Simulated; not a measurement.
AlH3O2···H2

Input

```
crystal:
  periodic: [false, false, false]
  atoms:
    - { symbol: Al, position_ang: [-0.184882, 0.485387, -0.350356] }
    - { symbol: H, position_ang: [-0.02111, 0.048148, 2.369104] }
    - { symbol: H, position_ang: [1.204782, -0.169371, -0.726822] }
    - { symbol: O, position_ang: [-1.729732, -0.256208, -0.645944] }
    - { symbol: H, position_ang: [-1.837234, -1.116229, -1.078188] }
    - { symbol: O, position_ang: [-0.192273, 2.105283, 0.344787] }
    - { symbol: H, position_ang: [-1.033069, 2.564561, 0.496965] }
    - { symbol: H, position_ang: [-0.038682, 0.69913, 2.055153] }
basis:
  gaussian: { orbitals: def2-SVPD }
hamiltonian:
  xc: revpbe
  dispersion: d4
relax:
  f_tol: 0.03
  max_steps: 50
output:
  orbitals: {}
```

Launched as:

```sh
dft run input.yaml --threads 2 --pin off --max-ram 3072MiB --backend cpu --events-out ev --progress --plain --runs-dir out
```

The fields are those of the run's last geometry, not of the input's.

Computed with RKS revPBE-D4/def2-SVPD.

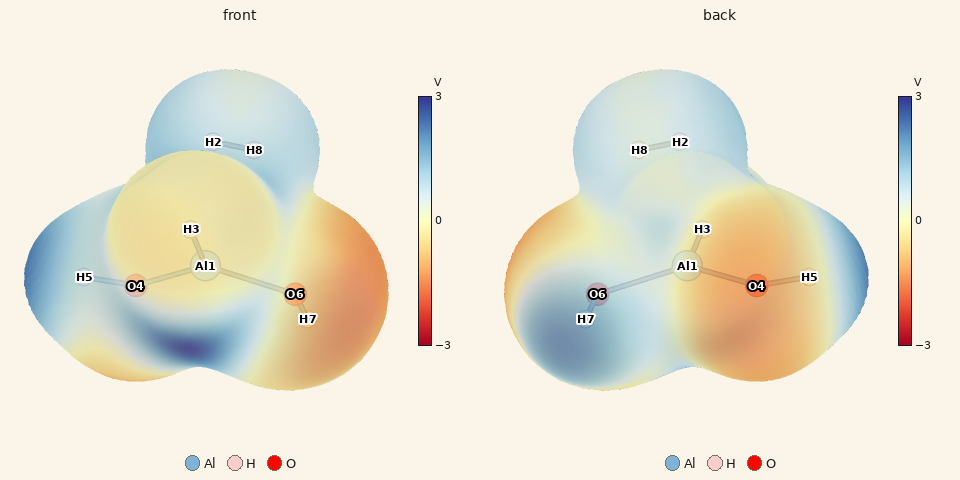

Figure 1. The electrostatic potential painted on the density surface at 0.002 e/bohr³, seen from the front and from behind; red is negative and blue positive.

Which sites attract a positive test charge, and which a negative one?

A positive charge is drawn to the negative regions and a negative charge to the positive ones. The most negative region (about −1.5 V) lies over O6, the most positive (about +2.7 V) over Al1. O6 is a likely acceptor of a hydrogen bond.

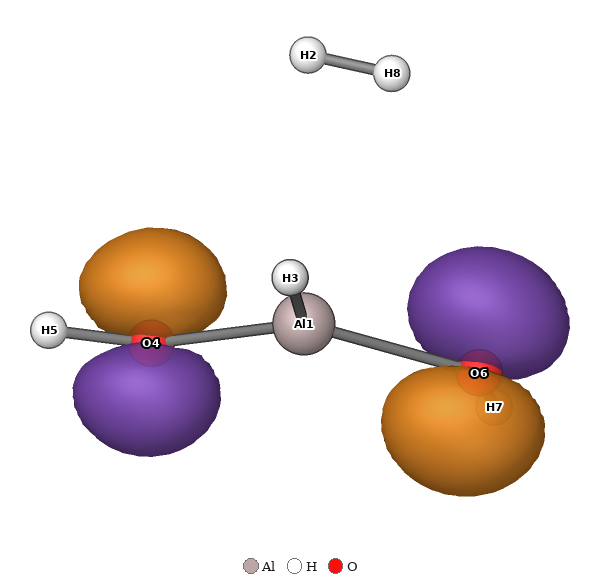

Figure 2. One frontier orbital at ±0.2 Å⁻³ᐟ² (orange and purple are the two phases), seen across its widest extent.

Which orbital is it: HOMO or LUMO?

The HOMO, at −7.21 eV. Its weight (Hirshfeld) is mainly on O6 (about 50 %) and O4 (about 35 %); largely a combination of lone pairs on O6 and O4.

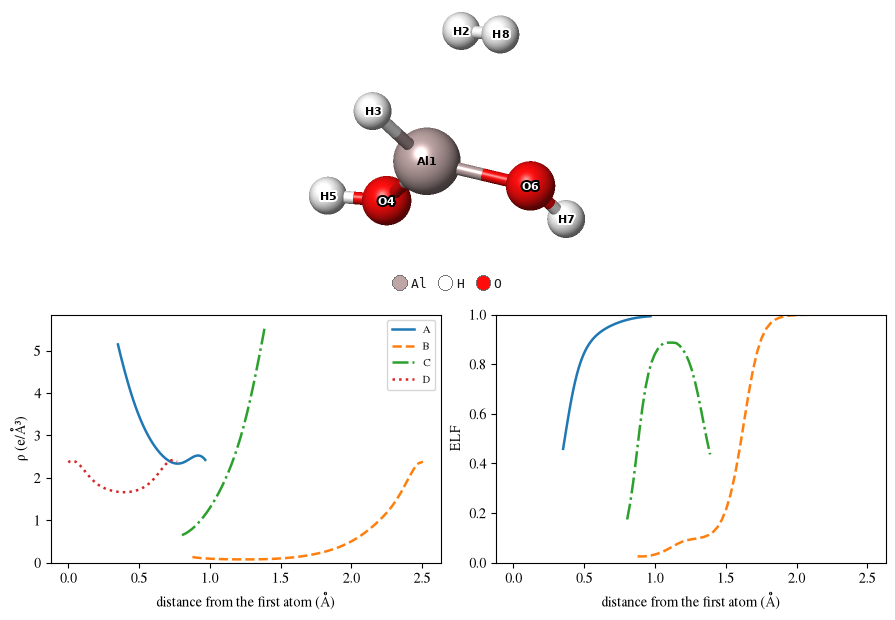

Figure 3. Electron density and electron localisation function along straight lines between neighbouring atoms. The curves leave out the atomic cores. The structure is drawn too.

Which curve belongs to which contact (Al–H, Al–O, H–H and O–H)? The first atom named is at distance zero.

Curve A: O–H (0.97 Å): ρ at the midpoint is about 3.6 e/Å³; the ELF climbs to about 1 towards the hydrogen, as it does in any bond to H: a covalent bond by its length. Curve B: Al1···H8 (2.51 Å): the density falls to about 0.08 e/Å³ on the way; the ELF climbs to about 1 towards the hydrogen. Curve C: Al–O (1.74 Å): the density is about 0.78 e/Å³ at the midpoint; the ELF peaks at about 0.90 in the valence shell of O, 0.7 Å from its nucleus, and is about 0.45 at the midpoint. Curve D: H–H (0.77 Å): ρ is about 1.7 e/Å³ halfway; the ELF peaks at about 1 between the atoms.

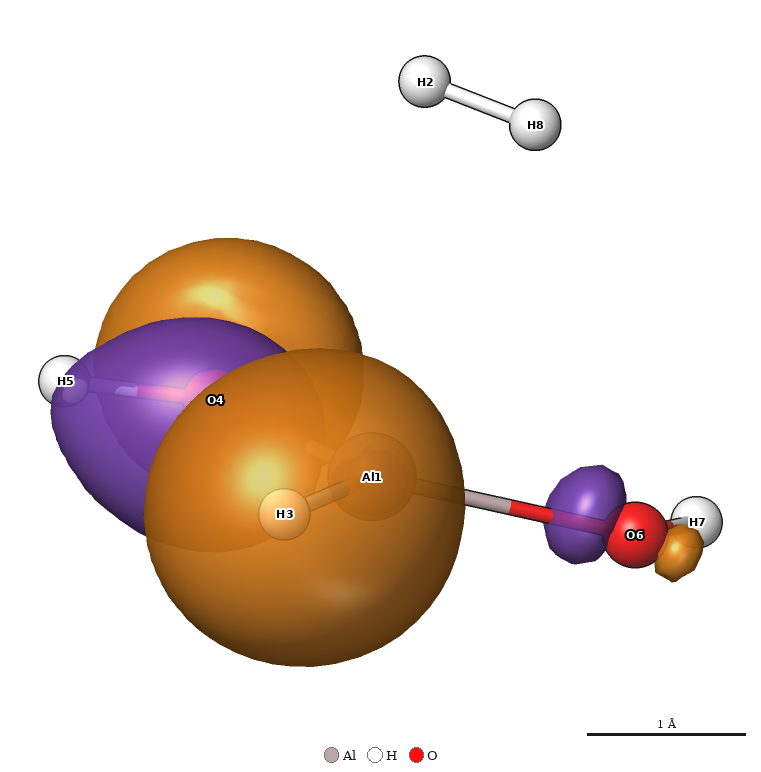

Figure 4. The HOMO−1 at ±0.15 Å⁻³ᐟ² (orange and purple are the two phases), seen at a tilt.

What is the character of this orbital?

It lies mainly on O4 (about 50 %), H3 (about 25 %) and Al1 (about 20 %). Its energy is −7.41 eV.

Cost: the revPBE-D4/def2-SVPD relaxation behind this (8 atoms in its input) took 23 s (wall time) on 2 threads of Arm Neoverse V1, with a peak memory of 0.13 GiB. The host was shared with other jobs. The program was a development build.
